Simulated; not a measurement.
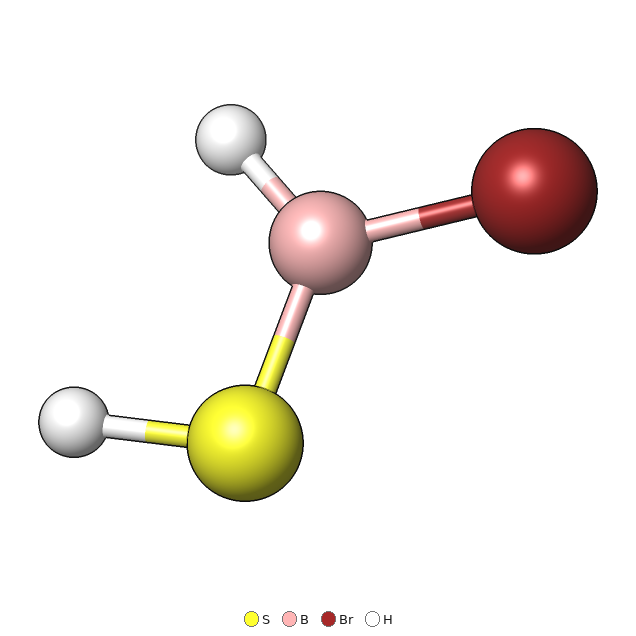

Geometry: atoms displaced at random (about 0.09 Å) from a stationary point of PBE0-D4. Program: an electronic-structure code.

Compare dipole (D) at these levels: PBE-D4/def2-TZVPP; PBE0-D4/def2-TZVPP; RHF-CCSD(T) (frozen core)/def2-TZVPP; r2SCAN-D4/def2-TZVPP; ωB97M-V/def2-TZVPP.

```csv
level,dipole (D)
PBE-D4/def2-TZVPP,1.17
PBE0-D4/def2-TZVPP,1.30
RHF-CCSD(T) (frozen core)/def2-TZVPP,1.28
r2SCAN-D4/def2-TZVPP,1.28
ωB97M-V/def2-TZVPP,1.29
```

Cost: 5 timed runs behind this (inputs of 5 atoms) took 2.8 s to 3.5 min of wall time each (median 4.7 s), on 2 threads (processor not recorded). The program was a development build.
